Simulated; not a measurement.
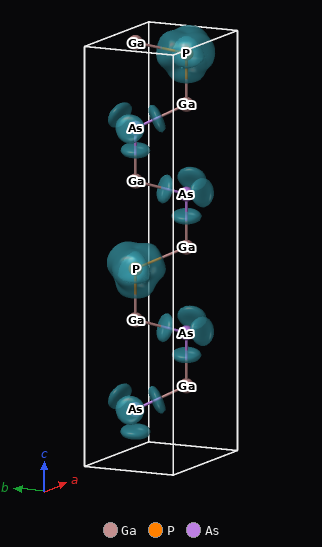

Figure 1: Ga3As2P. Isosurface of the ELF at 0.7 (cyan), seen at an oblique angle. Core shells and regions of very low density are left out. Sticks mark near contacts.

Space group P6₃mc; a structure generated by program, which may or may not match a known phase.

Level of theory: DFT PBE, scalar-relativistic, plane waves, PAW.

In a PAW calculation such maps are meaningful between the atoms, not at the nuclei.

```
Ga P As
1.0
     3.99198    0.00000    0.00000
    -1.99599    3.45716    0.00000
     0.00000    0.00000   19.75186
Ga P As
6 2 4
Direct
  0.66667 0.33333 0.16671
  0.66667 0.33333 0.49672
  0.66667 0.33333 0.83668
  0.33333 0.66667 0.99672
  0.33333 0.66667 0.33668
  0.33333 0.66667 0.66671
  0.66667 0.33333 0.95812
  0.33333 0.66667 0.45812
  0.66667 0.33333 0.29273
  0.66667 0.33333 0.62304
  0.33333 0.66667 0.12304
  0.33333 0.66667 0.79273
```

Where are the electrons localised?

The ELF exceeds this value in 16 regions between bonded As–Ga atoms (shared pairs) and two regions on P in which the atom's valence shell and bonds are merged, counted in one cell of 12 atoms. Regions shared between cells count once.

Values along some short contacts:
Ga–P (2.40 Å): the ELF peaks at about 0.90 in the valence shell of P, 0.7 Å from its nucleus, and is about 0.75 at the midpoint. Ga–As (2.46 Å): the ELF peaks at about 0.80 between the atoms (a covalent bond).

The PBE cell relaxation behind this (12 atoms in its input) took 52 s (wall time) on 4 threads of Arm Neoverse V2, with a peak memory of 1.2 GiB. Launch command: `dft run input.yaml --threads 4 --pin off --max-ram 8192MiB --backend cpu --events-out ev --progress --plain --runs-dir out`. The host was shared, so the time is rough. The program was a development build.
